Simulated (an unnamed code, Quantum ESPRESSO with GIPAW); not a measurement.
# ²⁷Al NMR of Sr₅Al₈Si₅O₂₇ glass, atom by atom

The model of aluminosilicate glass has 45 atoms (Sr₅Al₈Si₅O₂₇). It was melted and quenched by classical molecular dynamics and then relaxed with PBE. Each point is one Al atom, with its shielding from a GIPAW calculation (PBE, Quantum ESPRESSO), turned into a shift against Al³⁺ in water by a line through measured crystals, and its coupling from the field gradient by the unnamed code. The number in square brackets counts the bonded anions.

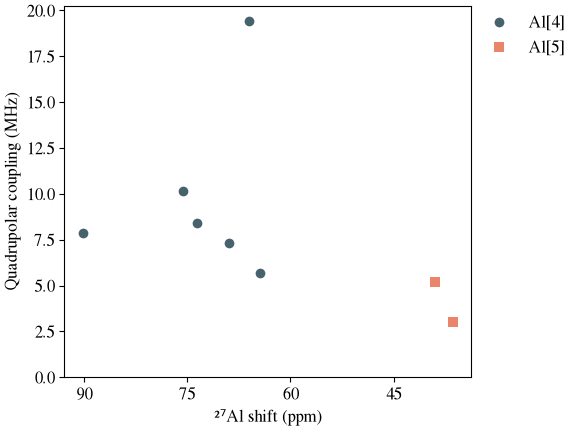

Al[4] averages 73.1 ppm and Al[5] 37.7 ppm. The two don't overlap on this axis. The coupling parts them too: 9.8 MHz on average for the first, 4.1 MHz for the second. Real glasses cool far more slowly; the model shows how kinds of atom differ, and its counts of them shouldn't be taken over.

Wall times in the study that this comes from, which may hold more runs than are used here (PBE, Sr5Al8Si5O27, 45 atoms), on shared hosts:

| program | run | k-mesh | cutoff | hardware | wall time |
| --- | --- | --- | --- | --- | --- |
| unnamed code | cell relaxation | 2×2×2 | 420 eV | 4 threads of Arm Neoverse V1 | 5.4 min |
| unnamed code | SCF and fields at the nuclei | 2×2×2 | 420 eV | 4 threads of Arm Neoverse V1 | 34 s |

Each time is that of one step. Some steps read the files of earlier runs, which need not all be listed here.

[This study's Quantum ESPRESSO runs used a patched development version (8.0dev).]
